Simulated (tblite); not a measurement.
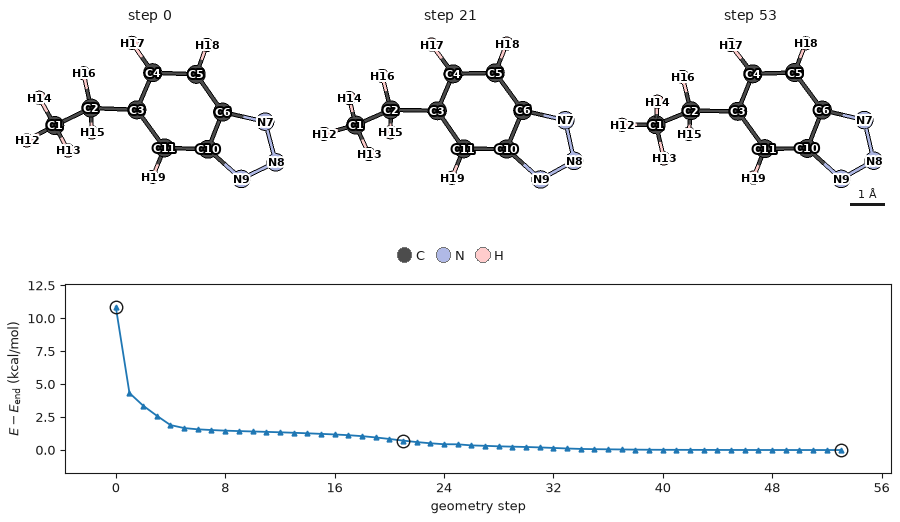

Frames of a relaxation of C8H8N3 (charge −1), marked on the history of the run. Style: ball-and-stick. Shown at a tilt.

Level of theory: GFN2-xTB geometry optimisation, gas phase (tblite 0.8.0). 

What happens along the run?

Answer. Over 53 geometry steps the energy falls by 10.9 kcal/mol. The atom that moves furthest after the best rigid fit is H14 (0.61 Å). Largest moves by element: H 0.61 Å, C 0.12 Å, N 0.11 Å. Among the contacts that change: C6–C10 1.381 → 1.436 Å, C2–C3 1.471 → 1.508 Å, C1–H14 1.125 → 1.089 Å, C2–H15 1.123 → 1.094 Å. Among the angles between lasting bonds that change: C3–C2–H15 103.9° → 109.8°, C4–C5–H18 115.6° → 121.2°, N7–N8–N9 108.8° → 113.8°. Among other motions, torsion angles change about C1–C2 by about 30°. Cost: 0.43 s on 1 thread of Arm Neoverse V1, on a shared host. From step 0 to 21: H14 moves most (0.32 Å), energy −10.2 kcal/mol. From step 21 to 53: H14 moves most (0.30 Å), energy −0.72 kcal/mol.

| step | E − E(0), kcal/mol |
| --- | --- |
| 0 | 0.00 |
| 1 | -6.55 |
| 2 | -7.51 |
| 3 | -8.28 |
| 4 | -8.99 |
| 5 | -9.22 |
| 6 | -9.31 |
| 7 | -9.37 |
| 8 | -9.41 |
| 9 | -9.45 |
| 10 | -9.48 |
| 12 | -9.54 |
| 15 | -9.66 |
| 17 | -9.76 |
| 19 | -9.93 |
| 21 | -10.17 |
| 24 | -10.45 |
| 26 | -10.53 |
| 28 | -10.61 |
| 30 | -10.66 |
| 33 | -10.77 |
| 35 | -10.82 |
| 37 | -10.84 |
| 39 | -10.86 |
| 42 | -10.87 |
| 44 | -10.88 |
| 46 | -10.88 |
| 48 | -10.88 |
| 51 | -10.89 |
| 53 | -10.89 |
